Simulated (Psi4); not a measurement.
# CHO+ (SMILES C#[O+]), step by step

We compute a geometry optimisation (SVWN-RPA/STO-3G), then the harmonic vibrations, then a single-point energy (FNO-CCSD(T)/cc-pVTZ), then the vertical excitations (TDA-SVWN-RPA/STO-3G) of CHO+. 

The calculation is run with Psi4 1.11.

### Step 1. The molecule

The species is CHO+ (3 atoms), meant as a singlet with charge +1. As SMILES, `C#[O+]`. The shape is that of a GFN2-xTB optimisation. The run starts from this shape.

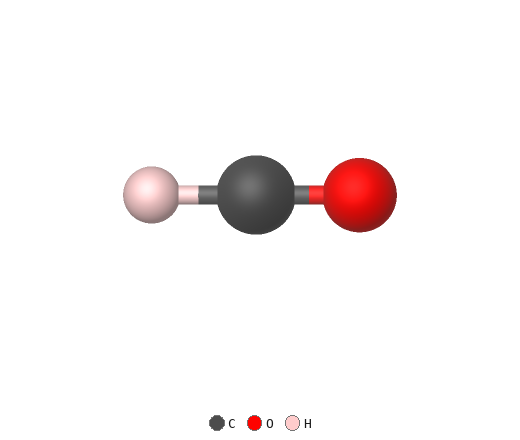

The structure, seen from a chosen angle (carbon dark grey, oxygen red, hydrogen pink).

### Step 2. A geometry optimisation at SVWN-RPA/STO-3G (density fitting) (run 1)

Contents of job.in:

```
memory 1600 mb

molecule system {
  1 1
  C      0.000660     0.002380     0.000800
  O      0.164200     1.060720     0.207090
  H     -0.164860    -1.063100    -0.207890
  units angstrom
  symmetry c1
}

set {
  basis        STO-3G
  reference    rks
  geom_maxiter 60
}

E, wfn = optimize('svwn', return_wfn=True)
```

The run is started by

```console
$ psi4 -n 1 job.in job.out
```

job.out:

```text
[...]
  Running in c1 symmetry.
[...]
  Nuclear repulsion =   28.115675119021063
[...]
  Multiplicity = 1
[...]
  Nalpha       = 7
  Nbeta        = 7
[...]
    Number of basis functions: 11
[...]
   @DF-RKS iter   1:  -111.39212395573445   -7.59783e-02   1.35970e-02 ADIIS/DIIS
[...]
   @DF-RKS iter   6:  -111.43588896490343    5.68434e-14   3.36607e-10 DIIS
[...]
    Orbital Energies [Eh]
    ---------------------
    Doubly Occupied:
       1A    -19.062006     2A    -10.224927     3A     -1.447847
       4A     -0.922098     5A     -0.792530     6A     -0.768905
       7A     -0.768905
[...]
  @DF-RKS Final Energy:  -111.43588896490343
   => Energetics <=
    Nuclear Repulsion Energy =             25.9245039878246573
    One-Electron Energy =                -197.7403360699742336
    Two-Electron Energy =                  73.4592423145515738
    DFT Exchange-Correlation Energy =     -13.0792991973054367
    Empirical Dispersion Energy =           0.0000000000000000
    VV10 Nonlocal Energy =                  0.0000000000000000
    Total Energy =                       -111.4358889649034268
[...]
 Multipole Moments:
 ------------------------------------------------------------------------------------
     Multipole            Electronic (a.u.)      Nuclear  (a.u.)        Total (a.u.)
 ------------------------------------------------------------------------------------
 L = 1.  Multiply by 2.5417464519 to convert [e a0] to [Debye]
 Dipole X            :         -0.0000150            0.0000344            0.0000194
 Dipole Y            :         -0.0000000            0.0000000            0.0000000
 Dipole Z            :          0.2442643           -1.6545035           -1.4102392
 Magnitude           :                                                    1.4102392
[...]
  -Total Gradient:
     Atom            X                  Y                   Z
    ------   -----------------  -----------------  -----------------
       1       -0.000002367204    -0.000000000006     0.000164801056
       2        0.000001159033     0.000000000003    -0.000192271097
       3        0.000001202091     0.000000000003     0.000002323841
[...]
    Final optimized geometry and variables:
    Molecular point group: c1
    Full point group: C_inf_v
    Geometry (in Angstrom), charge = 1, multiplicity = 1:
    C           -0.000001321512    -0.000000000017    -0.615782076913
    O           -0.000001321512     0.000000000009     0.573370865372
    H            0.000036708360     0.000000000058    -1.767800021867
    Psi4 run time: 0:00:03.94
[...]
```

On the terminal:

```text
Optimizer: Optimization complete!
```

Run time: 5.1 s. Hardware: 1 thread of Intel Xeon 6975P-C (Granite Rapids), shared host; peak memory 0.22 GiB.

The path in brief:

| step | energy from the first frame kept (eV) | largest force (eV/Å) |
| --- | --- | --- |
| 0 | 0.0000 | 15.7257 |
| 1 | -0.7320 | 1.7188 |
| 2 | -0.7434 | 0.4537 |
| 3 | -0.7443 | 0.1244 |
| 4 | -0.7443 | 0.0346 |
| 5 | -0.7443 | 0.0099 |

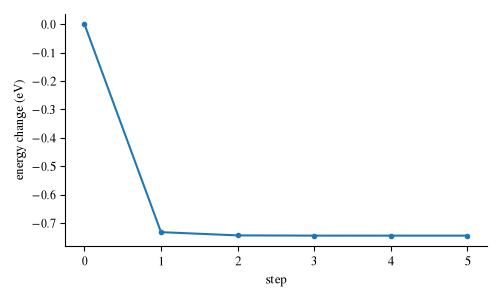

Energy along the run.

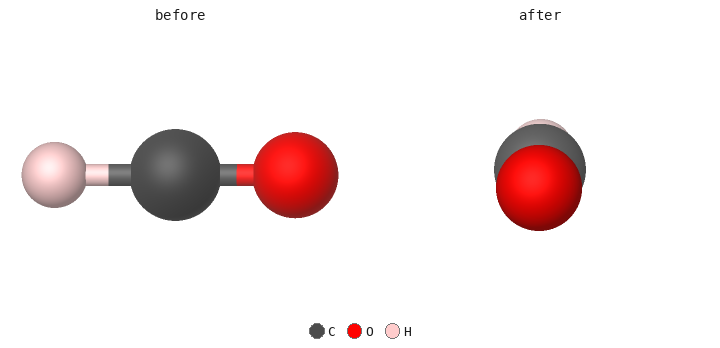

Before and after, at one scale.

After the run. Bond lengths: C1–O2 1.189 Å, C1–H3 1.152 Å. Angles: O2–C1–H3 180.0°.

### Step 3. Vibrational wavenumbers at SVWN-RPA/STO-3G (density fitting) (run 2)

Contents of input.dat:

```
memory 1600 mb

molecule {
  1 1
  C      0.000000     0.000000    -0.012378
  O      0.000000     0.000000     1.176774
  H      0.000000     0.000000    -1.164396
  symmetry c1
}

set {
  t 298.15
  rotational_symmetry_number 1
}

result = frequency('svwn/STO-3G')
```

The run is started by

```console
$ psi4 -n 1 input.dat output.dat
```

output.dat:

```text
[...]
  Running in c1 symmetry.
[...]
  Nuclear repulsion =   25.924521468950754
[...]
  Multiplicity = 1
[...]
  Nalpha       = 7
  Nbeta        = 7
[...]
    Number of basis functions: 11
[...]
   @DF-RKS iter   1:  -111.41748880429338   -3.29685e-01   1.42185e-02 DIIS/ADIIS
[...]
  -Total Gradient:
     Atom            X                  Y                   Z
    ------   -----------------  -----------------  -----------------
       1       -0.000000000000     0.000000000000     0.000166988610
       2        0.000000000000    -0.000000000000    -0.000194407749
       3        0.000000000000     0.000000000000     0.000002272994
[...]
   @DF-RKS iter   9:  -111.43588896459015   -1.13687e-13   9.86582e-11 DIIS
[...]
  @DF-RKS Final Energy:  -111.43588896459015
   => Energetics <=
    Nuclear Repulsion Energy =             25.9245214689507542
    One-Electron Energy =                -197.7403662797267145
    Two-Electron Energy =                  73.4592555991591070
    DFT Exchange-Correlation Energy =     -13.0792997529732933
    Empirical Dispersion Energy =           0.0000000000000000
    VV10 Nonlocal Energy =                  0.0000000000000000
    Total Energy =                       -111.4358889645901485
[...]
 Multipole Moments:
 ------------------------------------------------------------------------------------
     Multipole            Electronic (a.u.)      Nuclear  (a.u.)        Total (a.u.)
 ------------------------------------------------------------------------------------
 L = 1.  Multiply by 2.5417464519 to convert [e a0] to [Debye]
 Dipole X            :          0.0000000            0.0000000            0.0000000
 Dipole Y            :         -0.0000000            0.0000000           -0.0000000
 Dipole Z            :          0.2442639           -1.6545031           -1.4102392
 Magnitude           :                                                    1.4102392
[...]
  ==> Harmonic Vibrational Analysis <==
[...]
  Freq [cm^-1]                 779.2100            779.2100           2041.7595
[...]
  IR activ [km/mol]            37.2473             37.2473             24.6144
[...]
  Freq [cm^-1]                3166.7118
[...]
  IR activ [km/mol]            462.2102
[...]
  Total E_0, Enthalpy at 0 [K]                                                         -111.42047285 [Eh]
[...]
  Total H, Enthalpy at  298.15 [K]                                                     -111.41699848 [Eh]
[...]
  Total G, Gibbs energy at  298.15 [K]                                                 -111.44006288 [Eh]
[...]
```

It took 3 s on 1 thread of Intel Xeon 6975P-C (Granite Rapids), shared host; peak memory 0.22 GiB.

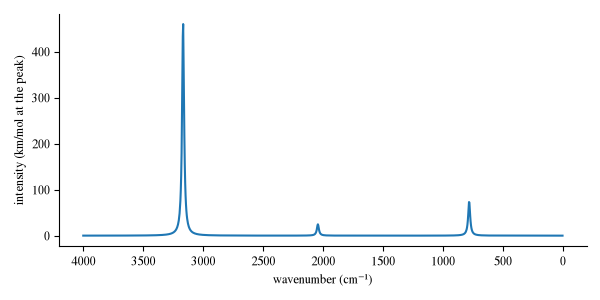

Harmonic infrared spectrum, unscaled, lines broadened by 10 cm⁻¹.

### Step 4. The energy at FNO-CCSD(T)/cc-pVTZ (run 3)

Contents of calc.inp:

```
memory 1.6 GB

molecule mol {
  1 1
  C     -0.379559     0.542077     0.511335
  O      0.517758     0.555497    -0.268874
  H     -1.248880     0.529077     1.267151
}

set globals {
  basis       cc-pVTZ
  reference   rhf
  scf_type    pk
  freeze_core true
}

energy('fno-ccsd(t)')
```

The run is started by

```console
$ psi4 calc.inp calc.out -n 1
```

calc.out:

```text
[...]
  Running in c1 symmetry.
[...]
  Nuclear repulsion =   25.924509170249923
[...]
  Multiplicity = 1
[...]
  Nalpha       = 7
  Nbeta        = 7
[...]
    Number of basis functions: 74
[...]
   @RHF iter   1:  -112.89323110718711   -4.74802e-01   5.49998e-03 DIIS/ADIIS
[...]
   @RHF iter   9:  -112.97936880063092   -5.97993e-11   9.33424e-09 DIIS
[...]
    Orbital Energies [Eh]
    ---------------------
    Doubly Occupied:
       1A    -21.034182     2A    -11.792300     3A     -1.814361
       4A     -1.194456     5A     -1.060592     6A     -0.938721
       7A     -0.938721
[...]
  @RHF Final Energy:  -112.97936880063092
   => Energetics <=
    Nuclear Repulsion Energy =             25.9245091702499231
    One-Electron Energy =                -200.2610877717095264
    Two-Electron Energy =                  61.3572098008286702
    Total Energy =                       -112.9793688006309225
[...]
 Multipole Moments:
 ------------------------------------------------------------------------------------
     Multipole            Electronic (a.u.)      Nuclear  (a.u.)        Total (a.u.)
 ------------------------------------------------------------------------------------
 L = 1.  Multiply by 2.5417464519 to convert [e a0] to [Debye]
 Dipole X            :         -0.0000005            0.0000012            0.0000006
 Dipole Y            :          0.0000160           -0.0000346           -0.0000186
 Dipole Z            :         -0.3215253           -1.6545036           -1.9760289
 Magnitude           :                                                    1.9760289
[...]
      * MP2 total energy:                   -113.363498792849
[...]
      * MP2 total energy:                   -113.363498792849
[...]
      * MP3 total energy:                   -113.345611705366
[...]
      * CCSD total energy:                  -113.357893635502
[...]
      * CCSD(T) total energy                -113.378505729101
[...]
```

Wall time 7.2 s (1 thread of Intel Xeon 6975P-C (Granite Rapids), shared host); peak memory 0.43 GiB.

### Step 5. The vertical excitations at TDA-SVWN-RPA/STO-3G (density fitting, save jk yes) (run 4)

Contents of calc.dat:

```
memory 1.6 GB

molecule {
  1 1
  C     -0.71726256     1.02437707     0.96628311
  O      0.97842082     1.04973719    -0.50809822
  H     -2.36004116     0.99981063     2.39456835
  units bohr
}

set basis STO-3G
set save_jk true

from psi4.driver.procrouting.response.scf_response import tdscf_excitations
result, w = energy('svwn', return_wfn=True)
states = tdscf_excitations(w, states=4, tda=True)
print_variables()
```

The run is started by

```console
$ psi4 -n 1 calc.dat calc.out
```

calc.out:

```text
[...]
  Running in c1 symmetry.
[...]
  Nuclear repulsion =   25.924509165515730
[...]
  Multiplicity = 1
[...]
  Nalpha       = 7
  Nbeta        = 7
[...]
    Number of basis functions: 11
[...]
   @DF-RKS iter   1:  -111.41748879004311   -3.29686e-01   1.42185e-02 ADIIS/DIIS
[...]
   @DF-RKS iter   7:  -111.43588896480838   -8.21046e-10   6.67923e-08 DIIS
[...]
    Orbital Energies [Eh]
    ---------------------
    Doubly Occupied:
       1A    -19.062006     2A    -10.224927     3A     -1.447847
       4A     -0.922098     5A     -0.792530     6A     -0.768905
       7A     -0.768905
[...]
  @DF-RKS Final Energy:  -111.43588896480838
   => Energetics <=
    Nuclear Repulsion Energy =             25.9245091655157296
    One-Electron Energy =                -197.7403441736146590
    Two-Electron Energy =                  73.4592452401575997
    DFT Exchange-Correlation Energy =     -13.0792991968670567
    Empirical Dispersion Energy =           0.0000000000000000
    VV10 Nonlocal Energy =                  0.0000000000000000
    Total Energy =                       -111.4358889648083846
[...]
 Multipole Moments:
 ------------------------------------------------------------------------------------
     Multipole            Electronic (a.u.)      Nuclear  (a.u.)        Total (a.u.)
 ------------------------------------------------------------------------------------
 L = 1.  Multiply by 2.5417464519 to convert [e a0] to [Debye]
 Dipole X            :         -0.0000005            0.0000012            0.0000007
 Dipole Y            :          0.0000151           -0.0000346           -0.0000195
 Dipole Z            :          0.2442637           -1.6545036           -1.4102399
 Magnitude           :                                                    1.4102399
[...]
**********                               WARNING                                **********
**********       The names of excited state variables changed between 1.5       **********
[...]
**********                               WARNING                                **********
**********  Length-gauge rotatory strengths are **NOT** gauge-origin invariant  **********
[...]
                                    Excitation Energy         Total Energy        Oscillator Strength             Rotatory Strength
[...]
Excited State    1 (1 A):   0.32280 au   141.15 nm f = 0.0000
[...]
Excited State    2 (1 A):   0.35155 au   129.61 nm f = 0.0000
[...]
Excited State    3 (1 A):   0.35155 au   129.61 nm f = 0.0000
[...]
Excited State    4 (1 A):   0.38617 au   117.99 nm f = 0.0057
[...]
```

Wall time 2.6 s (1 thread of Intel Xeon 6975P-C (Granite Rapids), shared host); peak memory 0.2 GiB.

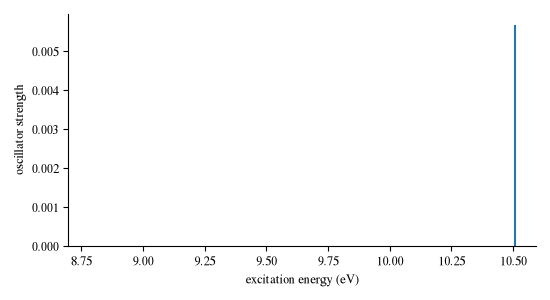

Vertical excitations as sticks.

The roots found:

| excited state | energy (eV) | strength | label |
| --- | --- | --- | --- |
| 1 | 8.784 | 0.0000 | A 1 |
| 2 | 9.566 | 0.0000 | A 1 |
| 3 | 9.566 | 0.0000 | A 1 |
| 4 | 10.508 | 0.0057 | A 1 |

### Step 6. Results

| quantity | value |
| --- | --- |
| run 1, SVWN-RPA/STO-3G: total energy at the end | -111.43589 Eh |
| run 1, SVWN-RPA/STO-3G: HOMO energy | -20.92 eV |
| run 1, SVWN-RPA/STO-3G: LUMO energy | -12.14 eV |
| run 1, SVWN-RPA/STO-3G: HOMO–LUMO gap | 8.78 eV |
| run 2, SVWN-RPA/STO-3G: lowest harmonic wavenumber | 779 cm⁻¹ |
| run 2, SVWN-RPA/STO-3G: highest harmonic wavenumber | 3167 cm⁻¹ |
| run 2, SVWN-RPA/STO-3G: zero-point energy | 40.5 kJ/mol |
| run 2, SVWN-RPA/STO-3G: ideal-gas entropy at 298.15 K (symmetry number 1 as used) | 48.5 cal/(mol K) |
| run 3, FNO-CCSD(T)/cc-pVTZ: total energy | -113.37851 Eh |
| run 3, FNO-CCSD(T)/cc-pVTZ: HOMO energy (Hartree–Fock orbitals) | -25.54 eV |
| run 3, FNO-CCSD(T)/cc-pVTZ: LUMO energy (Hartree–Fock orbitals) | -6.12 eV |
| run 3, FNO-CCSD(T)/cc-pVTZ: HOMO–LUMO gap (Hartree–Fock orbitals) | 19.42 eV |
| run 3, FNO-CCSD(T)/cc-pVTZ: correlation energy (2 core orbitals frozen) | -399.1 mEh |
| run 3, FNO-CCSD(T)/cc-pVTZ: (T) correction | -20.61 mEh |
| run 3, FNO-CCSD(T)/cc-pVTZ: T1 diagnostic | 0.025 |
| run 4, TDA-SVWN-RPA/STO-3G: ground-state or mean-field energy | -111.43589 Eh |
| run 4, TDA-SVWN-RPA/STO-3G: HOMO energy (SVWN-RPA Kohn–Sham orbitals) | -20.92 eV |
| run 4, TDA-SVWN-RPA/STO-3G: LUMO energy (SVWN-RPA Kohn–Sham orbitals) | -12.14 eV |
| run 4, TDA-SVWN-RPA/STO-3G: HOMO–LUMO gap (SVWN-RPA Kohn–Sham orbitals) | 8.78 eV |
| run 4, TDA-SVWN-RPA/STO-3G: lowest excitation energy | 8.78 eV |

**Reading.** The optimisation (run 1, SVWN-RPA/STO-3G) took 6 steps and changed the energy by -0.744 eV. All 4 modes are real, so the shape is a minimum at this level. The T1 diagnostic (run 3, FNO-CCSD(T)/cc-pVTZ) of 0.025 is above the customary mark for such species, so a single reference may not serve. The triples (run 3, FNO-CCSD(T)/cc-pVTZ) make up 5.2 % of the correlation energy. Excitation energies in a minimal basis are rough.
